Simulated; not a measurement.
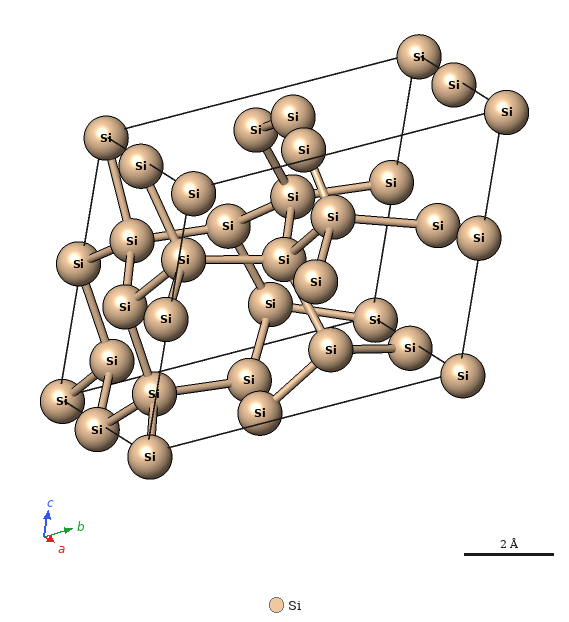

The structure as given in the input (ball-and-stick view of the cell of the calculation, seen slightly off an axis). An atom can appear more than once, as a periodic image.

# Molecular dynamics of Si (part 1 of 4)

Si (defect cell, 17 atoms in the cell), computed with DFT PBE, scalar-relativistic, plane waves, PAW, PAW set soft_1, no spin polarisation.

It belongs to a series of runs on one base structure; here: dynamics from the last frame of the run before.

### Log
```
Warning: md: disabling space-group detection — thermal motion breaks the input geometry's symmetry, so no spatial operation reduces the k-mesh or symmetrises the density; time reversal is kept, so that k and −k are solved as one point where they differ and the mesh holds both, and exact exchange and, on two spinor components, a DFT+U term hold to it where the run has them: on two components no moment then forms, and a state that bears one, which a typed moment (crystal.atoms[].spin; refused beside efield: under a hybrid functional) reaches, can lie lower, under hf by electronvolts; crystal.symmetry.detect: false (a key that needs symmetry detection or time reversal refuses this as the deck is read) with time_reversal: false beside it drops time reversal too
Engine: dft, aarch64-unknown-linux-gnu
Pseudopotentials: kind: paw
Pseudopotential: Si, paw, valence charge 4, recommended cutoff 420 eV (normal), [file]
Functional definition: PBE
  parameter kappa = 0.804
  parameter beta = 0.06672455060314922
  exchange = pbe_x(kappa = kappa, mu = beta*pi^2/3)
  correlation = pbe_c(beta = beta)
Crystal: 17 atoms, lattice volume = 320.206 Å³
Basis set: ecut = 420 eV, 6231 PW (Γ), exchange–correlation on 108×108×108 points (8 copies of the dense FFT grid, shifted against one another)
Bands: 51, of which v1, the nominal top of the filled ones, is band 34 counted from 1 (33 counted from 0)
Symmetry: 1 space group operations
k-points: 8
Non-local potential: Si, projectors of the file, l = 0: 2, l = 1: 2, l = 2: 1
PAW form: soft (Blöchl's): semilocal exchange-correlation on the pseudo side does not see the compensation charge
PAW one-centre angular grid: Si, 110 points (default); XC on 64 Gauss nodes
Initial density: superposition of atomic densities (chi_scale 0.1, normalization cell)
Initial wavefunctions: pseudopotential atomic-orbital guess
Functional: x = pbe(κ = 0.804, μ = 0.2195149727645171), c = pbe(β = 0.06672455060314922)
SCF iter   1: F=—  HF=-10804.508008 eV  |F-HF|=—  |Δ(HF+E_count)|=         —  Δρ=4.43e-2  dr2=6.27e0  ethr=3.10e-3  ⟨swp⟩=8.6  Hψ=2314  notcnv=0  defer=21
preconditioner: auto → Kerker (q_TF=auto, 2.107 Å⁻¹)  [metal: Δε(μ)=0.027 eV  Ē_g=7.934 eV  σ=0.020 eV  W_gap=0.32  n_scr=58 (ndim 8)  ℏωp=17.1 eV  f_vac=0.000  D(μ)=6.95/eV (n_scr^D=50)]
SCF iter   2: F=—  HF=-10803.512094 eV  |F-HF|=—  |Δ(HF+E_count)|=   9.96e-1  Δρ=2.68e-2  dr2=2.44e0  ethr=3.10e-3  ⟨swp⟩=1.1  Hψ=473  notcnv=0  defer=37
preconditioner: auto → Resta (q_TF=auto, 2.107 Å⁻¹)  ε∞=5.7  [insulator: Δε(μ)=0.182 eV  Ē_g=7.889 eV  σ=0.020 eV  W_gap=0.59  n_scr=58 (ndim 8)  ℏωp=17.1 eV  f_vac=0.000  D(μ)=8.16/eV (n_scr^D=58)  ε∞_Penn≈5.7]
SCF iter   3: F=—  HF=-10802.923318 eV  |F-HF|=—  |Δ(HF+E_count)|=   5.89e-1  Δρ=3.04e-3  dr2=4.91e-2  ethr=3.10e-3  ⟨swp⟩=3.0  Hψ=661  notcnv=0  defer=37
SCF iter   4: F=—  HF=-10802.937256 eV  |F-HF|=—  |Δ(HF+E_count)|=   1.39e-2  Δρ=1.22e-3  dr2=1.10e-2  ethr=7.21e-5  ⟨swp⟩=3.0  Hψ=569  notcnv=0  defer=78
SCF iter   5: F=—  HF=-10802.940839 eV  |F-HF|=—  |Δ(HF+E_count)|=   3.58e-3  Δρ=2.61e-4  dr2=5.51e-4  ethr=1.62e-5  ⟨swp⟩=2.0  Hψ=562  notcnv=0  defer=78
SCF iter   6: F=—  HF=-10802.941056 eV  |F-HF|=—  |Δ(HF+E_count)|=   2.17e-4  Δρ=6.46e-5  dr2=2.02e-5  ethr=8.11e-7  ⟨swp⟩=2.0  Hψ=534  notcnv=0  defer=78
SCF iter   7: F=—  HF=-10802.941076 eV  |F-HF|=—  |Δ(HF+E_count)|=   2.04e-5  Δρ=1.77e-5  dr2=2.16e-6  ethr=2.97e-8  ⟨swp⟩=2.0  Hψ=603  notcnv=0  defer=78
SCF iter   8: F=—  HF=-10802.941046 eV  |F-HF|=—  |Δ(HF+E_count)|=   2.99e-5  Δρ=5.04e-6  dr2=1.70e-7  ethr=3.17e-9  ⟨swp⟩=2.0  Hψ=581  notcnv=0  defer=78
SCF iter   9: F=—  HF=-10802.941046 eV  |F-HF|=—  |Δ(HF+E_count)|=   1.16e-7  Δρ=1.61e-6  dr2=2.03e-8  ethr=2.50e-11  ⟨swp⟩=5.2  Hψ=1437  notcnv=0
SCF iter  10: F=-10802.941046 eV  HF=-10802.941046 eV  |F-HF|=6.00e-11  |Δ(HF+E_count)|=   5.21e-9  Δρ=4.39e-7  dr2=1.55e-9  ethr=2.50e-11  ⟨swp⟩=4.8  Hψ=1245  notcnv=0
SCF 1 converged in 10 iterations: F = -10802.941046 eV  dr2 = 1.55e-9
  greatest PAW one-centre occupation: 0.691 electrons in one spin orbital (limit 2), on the Si atom at site 16 (counted from 0), in its partial waves of l = 0
md step     0: t =     0.00 fs  T =   840.0 K  F+E_penalty+E_count = -10802.94104636 eV  E_kin = 1.737254 eV  conserved = -10801.20379198 eV  (10 SCF iters)
Initial density: handed on by an earlier stage of this run
Initial wavefunctions: those handed on with the density
iter 1 solved again at ethr=1.14e-5 eV; its pass at ethr=3.10e-3 eV (dr2=7.78e-3 eV) is discarded
SCF iter   1: F=—  HF=-10802.890199 eV  |F-HF|=—  |Δ(HF+E_count)|=         —  Δρ=1.46e-3  dr2=1.04e-2  ethr=1.14e-5  ⟨swp⟩=6.8  Hψ=2483  notcnv=0  defer=2
eigensolver tolerance schedule calibrated: the retry pair's looser diagonalisation under-reported the residual by θ = 0.25 (0.10/decade); ethr = c·dr2/N_el runs at the constant in force after the calibration composes with the one it found (an armed cap, an earlier calibration), c = 9.5e-2
preconditioner: auto → Kerker (q_TF=auto, 2.107 Å⁻¹)  [metal: Δε(μ)=0.021 eV  Ē_g=7.816 eV  σ=0.020 eV  W_gap=0.25  n_scr=58 (ndim 8)  ℏωp=17.1 eV  f_vac=0.000  D(μ)=7.14/eV (n_scr^D=58)]
SCF iter   2: F=—  HF=-10802.888251 eV  |F-HF|=—  |Δ(HF+E_count)|=   1.95e-3  Δρ=8.06e-4  dr2=2.94e-3  ethr=1.14e-5  ⟨swp⟩=1.0  Hψ=416  notcnv=0  defer=1
SCF iter   3: F=—  HF=-10802.887607 eV  |F-HF|=—  |Δ(HF+E_count)|=   6.45e-4  Δρ=7.71e-5  dr2=1.91e-5  ethr=4.09e-6  ⟨swp⟩=3.0  Hψ=595  notcnv=0  defer=1
SCF iter   4: F=—  HF=-10802.887612 eV  |F-HF|=—  |Δ(HF+E_count)|=   5.32e-6  Δρ=2.06e-5  dr2=2.12e-6  ethr=2.65e-8  ⟨swp⟩=2.0  Hψ=658  notcnv=0  defer=1
SCF iter   5: F=—  HF=-10802.887576 eV  |F-HF|=—  |Δ(HF+E_count)|=   3.64e-5  Δρ=4.72e-6  dr2=1.68e-7  ethr=2.95e-9  ⟨swp⟩=2.2  Hψ=669  notcnv=0  defer=1
SCF iter   6: F=-10802.887576 eV  HF=-10802.887576 eV  |F-HF|=2.03e-9  |Δ(HF+E_count)|=   5.59e-8  Δρ=1.12e-6  dr2=9.13e-9  ethr=2.36e-11  ⟨swp⟩=5.0  Hψ=1407  notcnv=0
SCF 2 converged in 6 iterations: F = -10802.887576 eV  dr2 = 9.13e-9
  greatest PAW one-centre occupation: 0.690 electrons in one spin orbital (limit 2), on the Si atom at site 16 (counted from 0), in its partial waves of l = 0
md step     1: t =     2.00 fs  T =   814.2 K  F+E_penalty+E_count = -10802.88757570 eV  E_kin = 1.683872 eV  conserved = -10801.20370394 eV  (6 SCF iters)
[... from here on the SCF iterations and repeated set-up lines of each step are left out, up to the last step ...]
md step     2: t =     4.00 fs  T =   783.2 K  F+E_penalty+E_count = -10802.82327004 eV  E_kin = 1.619810 eV  conserved = -10801.20345982 eV  (7 SCF iters)
md step     3: t =     6.00 fs  T =   749.2 K  F+E_penalty+E_count = -10802.75251499 eV  E_kin = 1.549467 eV  conserved = -10801.20304808 eV  (7 SCF iters)
md step     4: t =     8.00 fs  T =   715.5 K  F+E_penalty+E_count = -10802.68220182 eV  E_kin = 1.479675 eV  conserved = -10801.20252672 eV  (7 SCF iters)
md step     5: t =    10.00 fs  T =   686.0 K  F+E_penalty+E_count = -10802.62076984 eV  E_kin = 1.418738 eV  conserved = -10801.20203229 eV  (5 SCF iters)
md step     6: t =    12.00 fs  T =   664.6 K  F+E_penalty+E_count = -10802.57612826 eV  E_kin = 1.374400 eV  conserved = -10801.20172857 eV  (4 SCF iters)
md step     7: t =    14.00 fs  T =   653.5 K  F+E_penalty+E_count = -10802.55327616 eV  E_kin = 1.351598 eV  conserved = -10801.20167795 eV  (4 SCF iters)
md step     8: t =    16.00 fs  T =   653.5 K  F+E_penalty+E_count = -10802.55329684 eV  E_kin = 1.351516 eV  conserved = -10801.20178064 eV  (5 SCF iters)
md step     9: t =    18.00 fs  T =   663.5 K  F+E_penalty+E_count = -10802.57418820 eV  E_kin = 1.372121 eV  conserved = -10801.20206730 eV  (5 SCF iters)
md step    10: t =    20.00 fs  T =   680.9 K  F+E_penalty+E_count = -10802.61093094 eV  E_kin = 1.408279 eV  conserved = -10801.20265225 eV  (7 SCF iters)
md step    11: t =    22.00 fs  T =   701.5 K  F+E_penalty+E_count = -10802.65428943 eV  E_kin = 1.450740 eV  conserved = -10801.20354939 eV  (6 SCF iters)
md step    12: t =    24.00 fs  T =   719.6 K  F+E_penalty+E_count = -10802.69223779 eV  E_kin = 1.488189 eV  conserved = -10801.20404859 eV  (5 SCF iters)
md step    13: t =    26.00 fs  T =   731.2 K  F+E_penalty+E_count = -10802.71646471 eV  E_kin = 1.512178 eV  conserved = -10801.20428653 eV  (5 SCF iters)
md step    14: t =    28.00 fs  T =   734.2 K  F+E_penalty+E_count = -10802.72279111 eV  E_kin = 1.518471 eV  conserved = -10801.20431983 eV  (5 SCF iters)
md step    15: t =    30.00 fs  T =   728.4 K  F+E_penalty+E_count = -10802.71045995 eV  E_kin = 1.506348 eV  conserved = -10801.20411208 eV  (5 SCF iters)
md step    16: t =    32.00 fs  T =   714.9 K  F+E_penalty+E_count = -10802.68234132 eV  E_kin = 1.478609 eV  conserved = -10801.20373275 eV  (5 SCF iters)
md step    17: t =    34.00 fs  T =   696.7 K  F+E_penalty+E_count = -10802.64418019 eV  E_kin = 1.440942 eV  conserved = -10801.20323783 eV  (5 SCF iters)
md step    18: t =    36.00 fs  T =   677.3 K  F+E_penalty+E_count = -10802.60357245 eV  E_kin = 1.400852 eV  conserved = -10801.20272013 eV  (4 SCF iters)
md step    19: t =    38.00 fs  T =   660.6 K  F+E_penalty+E_count = -10802.56848535 eV  E_kin = 1.366181 eV  conserved = -10801.20230470 eV  (4 SCF iters)
md step    20: t =    40.00 fs  T =   649.7 K  F+E_penalty+E_count = -10802.54562441 eV  E_kin = 1.343691 eV  conserved = -10801.20193318 eV  (7 SCF iters)
md step    21: t =    42.00 fs  T =   647.5 K  F+E_penalty+E_count = -10802.54075573 eV  E_kin = 1.339152 eV  conserved = -10801.20160393 eV  (6 SCF iters)
md step    22: t =    44.00 fs  T =   655.5 K  F+E_penalty+E_count = -10802.55765701 eV  E_kin = 1.355779 eV  conserved = -10801.20187805 eV  (5 SCF iters)
md step    23: t =    46.00 fs  T =   672.3 K  F+E_penalty+E_count = -10802.59306802 eV  E_kin = 1.390442 eV  conserved = -10801.20262565 eV  (6 SCF iters)
md step    24: t =    48.00 fs  T =   693.5 K  F+E_penalty+E_count = -10802.63761924 eV  E_kin = 1.434270 eV  conserved = -10801.20334943 eV  (6 SCF iters)
md step    25: t =    50.00 fs  T =   714.2 K  F+E_penalty+E_count = -10802.68111981 eV  E_kin = 1.477159 eV  conserved = -10801.20396044 eV  (5 SCF iters)
md step    26: t =    52.00 fs  T =   730.3 K  F+E_penalty+E_count = -10802.71479506 eV  E_kin = 1.510359 eV  conserved = -10801.20443590 eV  (4 SCF iters)
md step    27: t =    54.00 fs  T =   738.5 K  F+E_penalty+E_count = -10802.73208291 eV  E_kin = 1.527409 eV  conserved = -10801.20467421 eV  (4 SCF iters)
md step    28: t =    56.00 fs  T =   737.6 K  F+E_penalty+E_count = -10802.73007816 eV  E_kin = 1.525468 eV  conserved = -10801.20461028 eV  (4 SCF iters)
md step    29: t =    58.00 fs  T =   728.3 K  F+E_penalty+E_count = -10802.71043110 eV  E_kin = 1.506171 eV  conserved = -10801.20426019 eV  (4 SCF iters)
md step    30: t =    60.00 fs  T =   713.3 K  F+E_penalty+E_count = -10802.67903998 eV  E_kin = 1.475306 eV  conserved = -10801.20373439 eV  (7 SCF iters)
md step    31: t =    62.00 fs  T =   696.8 K  F+E_penalty+E_count = -10802.64436403 eV  E_kin = 1.441155 eV  conserved = -10801.20320902 eV  (4 SCF iters)
md step    32: t =    64.00 fs  T =   682.7 K  F+E_penalty+E_count = -10802.61474041 eV  E_kin = 1.411870 eV  conserved = -10801.20287007 eV  (4 SCF iters)
md step    33: t =    66.00 fs  T =   673.4 K  F+E_penalty+E_count = -10802.59555680 eV  E_kin = 1.392717 eV  conserved = -10801.20284017 eV  (4 SCF iters)
md step    34: t =    68.00 fs  T =   669.3 K  F+E_penalty+E_count = -10802.58733714 eV  E_kin = 1.384187 eV  conserved = -10801.20315037 eV  (4 SCF iters)
md step    35: t =    70.00 fs  T =   668.0 K  F+E_penalty+E_count = -10802.58527442 eV  E_kin = 1.381544 eV  conserved = -10801.20373070 eV  (4 SCF iters)
md step    36: t =    72.00 fs  T =   665.5 K  F+E_penalty+E_count = -10802.58071360 eV  E_kin = 1.376410 eV  conserved = -10801.20430405 eV  (4 SCF iters)
md step    37: t =    74.00 fs  T =   657.8 K  F+E_penalty+E_count = -10802.56506462 eV  E_kin = 1.360475 eV  conserved = -10801.20458953 eV  (5 SCF iters)
md step    38: t =    76.00 fs  T =   642.8 K  F+E_penalty+E_count = -10802.53390014 eV  E_kin = 1.329462 eV  conserved = -10801.20443842 eV  (4 SCF iters)
md step    39: t =    78.00 fs  T =   621.5 K  F+E_penalty+E_count = -10802.48925743 eV  E_kin = 1.285403 eV  conserved = -10801.20385490 eV  (4 SCF iters)
md step    40: t =    80.00 fs  T =   598.0 K  F+E_penalty+E_count = -10802.43965421 eV  E_kin = 1.236675 eV  conserved = -10801.20297926 eV  (7 SCF iters)
md step    41: t =    82.00 fs  T =   578.3 K  F+E_penalty+E_count = -10802.39798617 eV  E_kin = 1.195933 eV  conserved = -10801.20205299 eV  (4 SCF iters)
md step    42: t =    84.00 fs  T =   568.9 K  F+E_penalty+E_count = -10802.37787144 eV  E_kin = 1.176524 eV  conserved = -10801.20134779 eV  (4 SCF iters)
md step    43: t =    86.00 fs  T =   574.7 K  F+E_penalty+E_count = -10802.38956420 eV  E_kin = 1.188487 eV  conserved = -10801.20107679 eV  (4 SCF iters)
md step    44: t =    88.00 fs  T =   597.4 K  F+E_penalty+E_count = -10802.43679923 eV  E_kin = 1.235484 eV  conserved = -10801.20131535 eV  (4 SCF iters)
md step    45: t =    90.00 fs  T =   635.2 K  F+E_penalty+E_count = -10802.51563236 eV  E_kin = 1.313646 eV  conserved = -10801.20198602 eV  (4 SCF iters)
md step    46: t =    92.00 fs  T =   683.0 K  F+E_penalty+E_count = -10802.61546231 eV  E_kin = 1.412538 eV  conserved = -10801.20292420 eV  (4 SCF iters)
md step    47: t =    94.00 fs  T =   733.7 K  F+E_penalty+E_count = -10802.72144398 eV  E_kin = 1.517511 eV  conserved = -10801.20393336 eV  (5 SCF iters)
md step    48: t =    96.00 fs  T =   779.8 K  F+E_penalty+E_count = -10802.81752150 eV  E_kin = 1.612712 eV  conserved = -10801.20480978 eV  (5 SCF iters)
md step    49: t =    98.00 fs  T =   814.2 K  F+E_penalty+E_count = -10802.88946168 eV  E_kin = 1.683998 eV  conserved = -10801.20546319 eV  (5 SCF iters)
md step    50: t =   100.00 fs  T =   831.9 K  F+E_penalty+E_count = -10802.92652634 eV  E_kin = 1.720576 eV  conserved = -10801.20595027 eV  (7 SCF iters)
md step    51: t =   102.00 fs  T =   829.7 K  F+E_penalty+E_count = -10802.92192933 eV  E_kin = 1.715948 eV  conserved = -10801.20598168 eV  (6 SCF iters)
md step    52: t =   104.00 fs  T =   807.7 K  F+E_penalty+E_count = -10802.87583030 eV  E_kin = 1.670406 eV  conserved = -10801.20542431 eV  (6 SCF iters)
md step    53: t =   106.00 fs  T =   769.9 K  F+E_penalty+E_count = -10802.79680321 eV  E_kin = 1.592331 eV  conserved = -10801.20447251 eV  (5 SCF iters)
md step    54: t =   108.00 fs  T =   723.4 K  F+E_penalty+E_count = -10802.69946330 eV  E_kin = 1.496125 eV  conserved = -10801.20333855 eV  (5 SCF iters)
md step    55: t =   110.00 fs  T =   676.4 K  F+E_penalty+E_count = -10802.60119100 eV  E_kin = 1.398922 eV  conserved = -10801.20226915 eV  (4 SCF iters)
md step    56: t =   112.00 fs  T =   636.8 K  F+E_penalty+E_count = -10802.51839029 eV  E_kin = 1.316907 eV  conserved = -10801.20148310 eV  (3 SCF iters)
md step    57: t =   114.00 fs  T =   610.2 K  F+E_penalty+E_count = -10802.46313185 eV  E_kin = 1.262020 eV  conserved = -10801.20111146 eV  (3 SCF iters)
md step    58: t =   116.00 fs  T =   599.5 K  F+E_penalty+E_count = -10802.44111155 eV  E_kin = 1.239955 eV  conserved = -10801.20115653 eV  (4 SCF iters)
md step    59: t =   118.00 fs  T =   604.4 K  F+E_penalty+E_count = -10802.45154100 eV  E_kin = 1.250042 eV  conserved = -10801.20149856 eV  (4 SCF iters)
md step    60: t =   120.00 fs  T =   622.2 K  F+E_penalty+E_count = -10802.48886000 eV  E_kin = 1.286899 eV  conserved = -10801.20196088 eV  (7 SCF iters)
md step    61: t =   122.00 fs  T =   649.3 K  F+E_penalty+E_count = -10802.54532056 eV  E_kin = 1.342916 eV  conserved = -10801.20240438 eV  (4 SCF iters)
md step    62: t =   124.00 fs  T =   681.9 K  F+E_penalty+E_count = -10802.61311227 eV  E_kin = 1.410326 eV  conserved = -10801.20278620 eV  (4 SCF iters)
md step    63: t =   126.00 fs  T =   716.6 K  F+E_penalty+E_count = -10802.68523068 eV  E_kin = 1.482106 eV  conserved = -10801.20312451 eV  (4 SCF iters)
md step    64: t =   128.00 fs  T =   750.4 K  F+E_penalty+E_count = -10802.75545409 eV  E_kin = 1.552026 eV  conserved = -10801.20342817 eV  (4 SCF iters)
md step    65: t =   130.00 fs  T =   780.7 K  F+E_penalty+E_count = -10802.81827052 eV  E_kin = 1.614583 eV  conserved = -10801.20368749 eV  (4 SCF iters)
md step    66: t =   132.00 fs  T =   805.1 K  F+E_penalty+E_count = -10802.86896887 eV  E_kin = 1.665065 eV  conserved = -10801.20390353 eV  (4 SCF iters)
md step    67: t =   134.00 fs  T =   821.8 K  F+E_penalty+E_count = -10802.90365241 eV  E_kin = 1.699568 eV  conserved = -10801.20408429 eV  (4 SCF iters)
```

Run time: the PBE dynamics run behind this (17 atoms in its input) needed 22 min of wall time on one thread of Arm Neoverse V1, with a peak memory of 0.56 GiB. The command was `dft run input.yaml --threads 1 --pin off --max-ram 3072MiB --backend cpu --events-out ev --progress --plain --runs-dir out`. The host was shared, so the time is rough. The program was a development build.
